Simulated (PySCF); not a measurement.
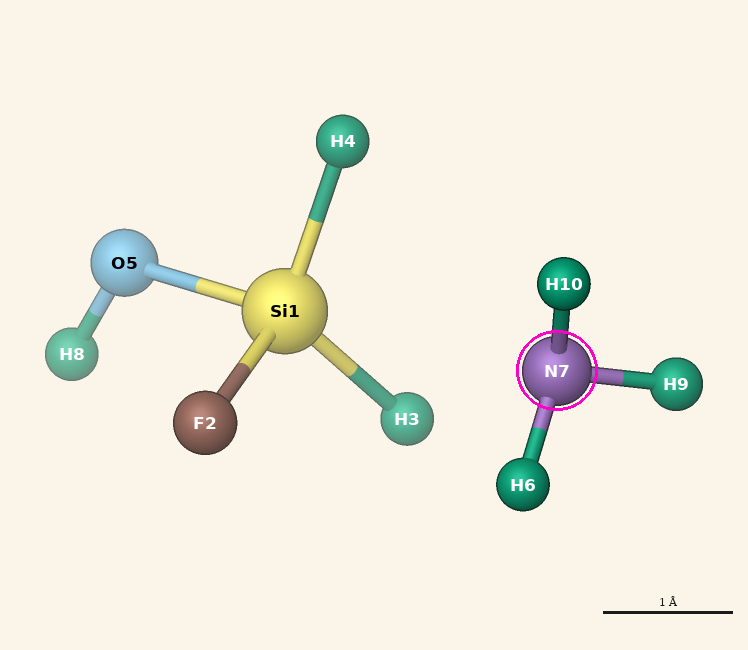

Orthographic view. Distant atoms are faded towards the background colour. The geometry was computed by an optimisation with PBE0-D4/def2-TZVP. No frequency run is at hand to confirm it as a minimum.

### Name the neighbours of the circled atom.

The circled atom is N7; it is bonded to H6, H9, H10.

### Of Si1 and O5, which is nearer the viewer?

Si1; the bond to O5 points away from the viewer, so it looks shorter than its 1.65 Å.

### Which atom is farthest from the viewer?

H8, 2.1 Å behind the mean position.

The PBE0-D4/def2-TZVP run behind this (10 atoms in its input) took 7.3 min on 4 threads of Arm Neoverse V2. The host was shared with other jobs.
